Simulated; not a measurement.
CH₆BrNOSi

Input

```
crystal:
  periodic: [false, false, false]
  atoms:
    - { symbol: "N", position_ang: [-0.3629, 1.7494, -0.1422] }
    - { symbol: Si, position_ang: [0.7519, 0.55, -0.1285] }
    - { symbol: Br, position_ang: [1.6431, 0.6151, 1.8678] }
    - { symbol: C, position_ang: [0.0199, -1.1253, -0.3429] }
    - { symbol: O, position_ang: [-1.1896, -1.441, 0.4703] }
    - { symbol: H, position_ang: [-0.37176, 2.30114, 0.73189] }
    - { symbol: H, position_ang: [-0.14441, 2.46139, -0.85977] }
    - { symbol: H, position_ang: [1.7939, 0.8438, -1.1885] }
    - { symbol: H, position_ang: [0.6895, -1.9109, -0.139] }
    - { symbol: H, position_ang: [-0.3941, -1.2216, -1.3522] }
    - { symbol: H, position_ang: [-0.8869, -1.4965, 1.4299] }
basis:
  gaussian: { orbitals: def2-mTZVP }
hamiltonian:
  xc: blyp
relax:
  f_tol: 0.015
  max_steps: 40
output:
  orbitals: {}
```

Run with:

```sh
dft run input.yaml --threads 2 --pin off --max-ram 3072MiB --backend cpu --events-out ev --progress --plain --runs-dir out
```

The fields are those of the relaxed geometry.

All numbers below come from RKS BLYP/def2-mTZVP.

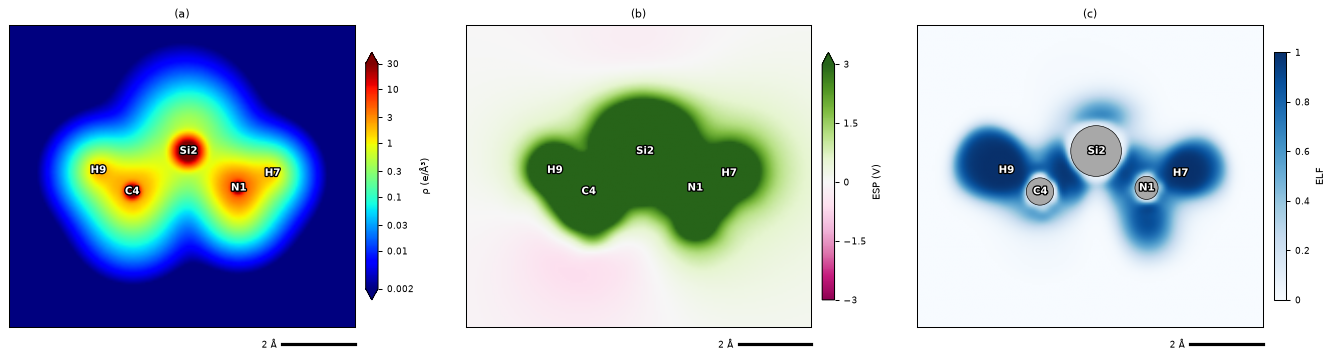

Figure 1. (a) electron density; (b) electrostatic potential; (c) ELF on the plane of atoms Si2, C4 and H9. Grey discs cover the atomic cores in the ELF map.

> What does the map show?

Atoms in the plane: N, Si, C and H.
Si–N (1.73 Å): ρ at the midpoint is about 1.1 e/Å³; the ELF peaks at about 0.90 between the atoms; a shared but strongly polarised pair.
C–Si (1.91 Å): ρ at the midpoint is about 0.94 e/Å³; the ELF peaks at about 1 between the atoms: localised, covalent bonding.
N–H (1.02 Å): ρ at the midpoint is about 2.8 e/Å³; the ELF climbs to about 1 towards the hydrogen, as it does in any bond to H (an ordinary covalent bond to hydrogen).
C–H (1.10 Å): ρ at the midpoint is about 2 e/Å³; the ELF climbs to about 1 towards the hydrogen: an ordinary covalent bond to hydrogen.
In this plane, outside the dense part of the molecule, the potential is most negative (−0.6 V) near O5, which lies off the plane.

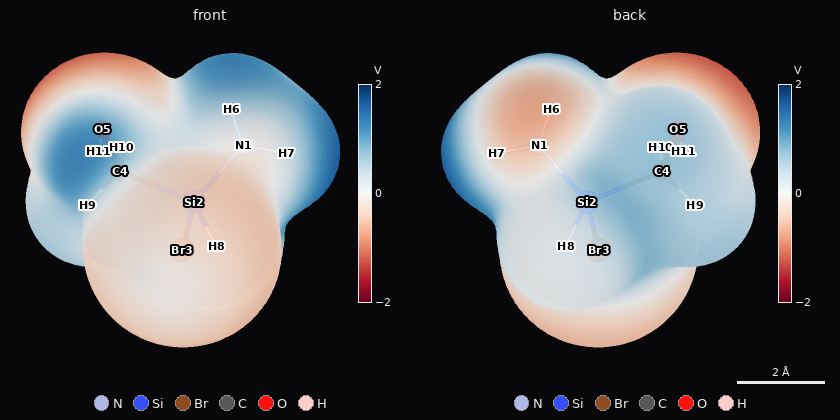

Figure 2. The molecular electrostatic potential painted on the density surface at 0.001 e/bohr³, seen from the front and from behind; the colour scale runs from red (negative) to blue (positive).

> Where is the surface potential most negative and most positive?

The most negative region (about −1.2 V) lies over O5, the most positive (about +1.6 V) over H7. O5 is a likely acceptor of a hydrogen bond.

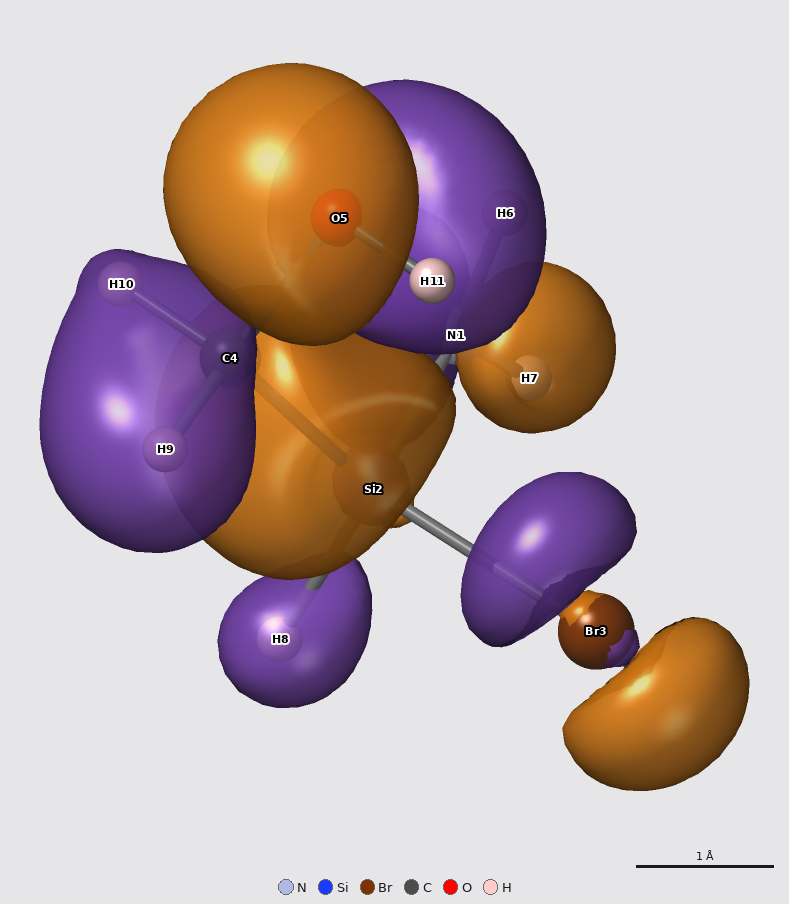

Figure 3. The HOMO at ±0.08 Å⁻³ᐟ² (orange and purple are the two phases), seen at an oblique angle.

> Where does this orbital lie, and at what energy?

Its weight (Hirshfeld) is mainly on O5 (about 50 %), C4 (about 15 %), Si2 (about 10 %) and N1 (about 10 %). Its energy is −6.06 eV.

Time and hardware: the BLYP/def2-mTZVP relaxation behind this (11 atoms in its input) needed 54 s of wall time on 2 threads of AMD EPYC 7R43 (Zen 3), with a peak memory of 0.19 GiB. The host was shared, so the time is rough. The program was a development build.
